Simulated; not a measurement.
C3H5Al (SMILES CC#[C][AlH2])

```yaml
atoms:
  - { symbol: C, position_ang: [-0.2111, -0.2753, 0.2286] }
  - { symbol: C, position_ang: [0.0000, -1.2479, 1.2911] }
  - { symbol: C, position_ang: [-0.3874, 0.5437, -0.6657] }
  - { symbol: Al, position_ang: [-0.6638, 1.8138, -2.0540] }
  - { symbol: H, position_ang: [-0.8086, 1.3145, -3.5483] }
  - { symbol: H, position_ang: [-0.3892, -2.2402, 1.0094] }
  - { symbol: H, position_ang: [-0.7455, 3.3529, -1.6963] }
  - { symbol: H, position_ang: [1.0747, -1.3595, 1.5115] }
  - { symbol: H, position_ang: [-0.5014, -0.9369, 2.2225] }
```

Geometry: B3LYP-D3(BJ)/def2-SVP.

The calculation used isolated molecule in a Gaussian basis; Kohn-Sham density functional theory, functional PBE0.

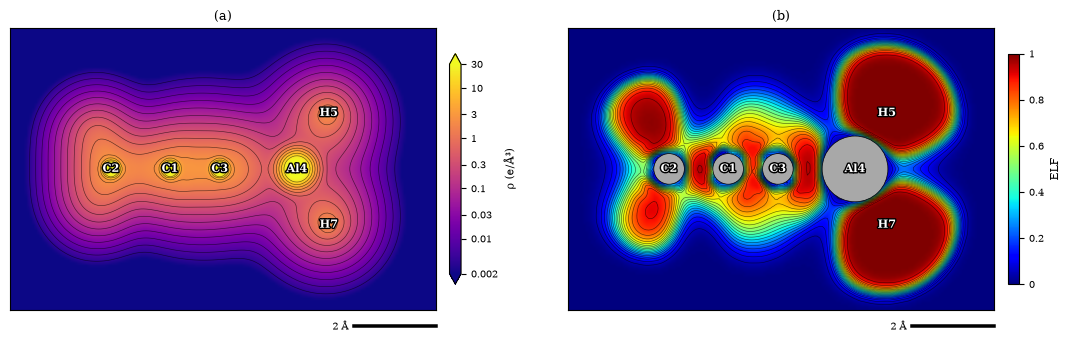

Figure 1. (a) total electron density; (b) electron localisation function on the plane of atoms C3, Al4 and H7. Grey discs cover the atomic cores in the ELF map.

Interpret the plot.

Answer.
- The section cuts through C, Al and H sites.
- C–C (1.23 Å): the density is about 2.8 e/Å³ at the midpoint; the ELF peaks at about 0.85 between the atoms; a short, multiple covalent bond.
- C–Al (1.90 Å): the density is about 0.74 e/Å³ at the midpoint; the ELF peaks at about 0.95 between the atoms (a polar covalent bond).
- Al–H (1.58 Å): ρ is about 0.56 e/Å³ halfway; the ELF climbs to about 1 towards the hydrogen.

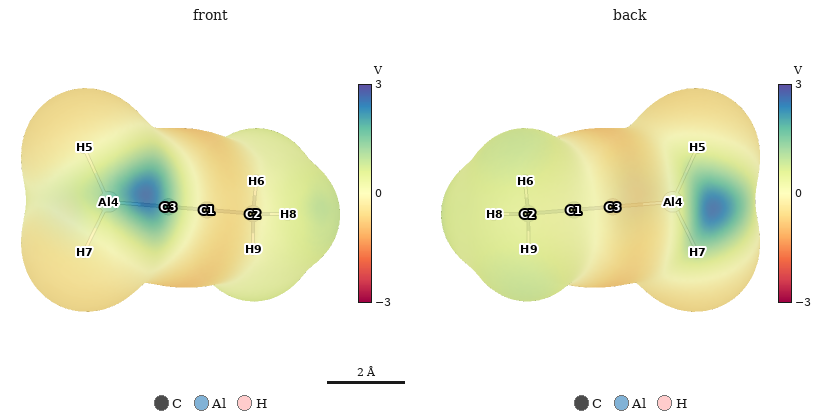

Figure 2. The electrostatic potential painted on the density surface at 0.001 e/bohr³, seen from the front and from behind; red is negative and blue positive.

Which sites attract a positive test charge, and which a negative one?

Answer. A positive charge is drawn to the negative regions and a negative charge to the positive ones. The most negative region (about −0.8 V, or −18 kcal/mol for a unit charge) lies over C1 and C3, the most positive (about +2.5 V, or +58 kcal/mol for a unit charge) over Al4.

How polar is the molecule by this calculation?

Answer. Its dipole moment is 1.81 D.

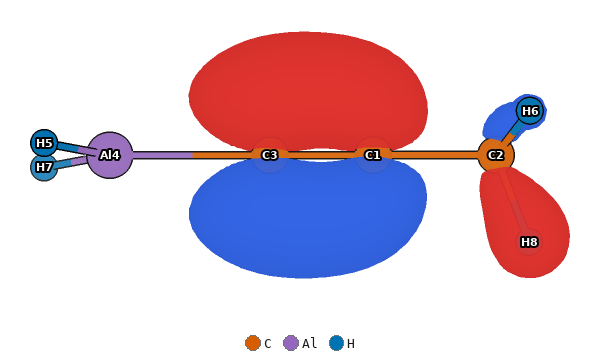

Figure 3. The HOMO−1 at ±0.15 Å⁻³ᐟ² (blue and red are the two phases), seen from one side.

Where does this orbital lie, and at what energy?

Answer. Its weight (Hirshfeld) is mainly on C3 (about 45 %) and C1 (about 35 %); π-bonding across C3–C1. Its energy is −7.77 eV.

Run time: the run behind this (9 atoms in its input) took 8.7 s (wall time) on 2 threads of Intel Xeon at 2.5 GHz (Skylake/Cascade Lake). Command: `dft run input.yaml --threads 2 --pin off --max-ram 4350MiB --events-out events.jsonl --progress --plain --runs-dir runs`. The host was shared, and the program was a development build.
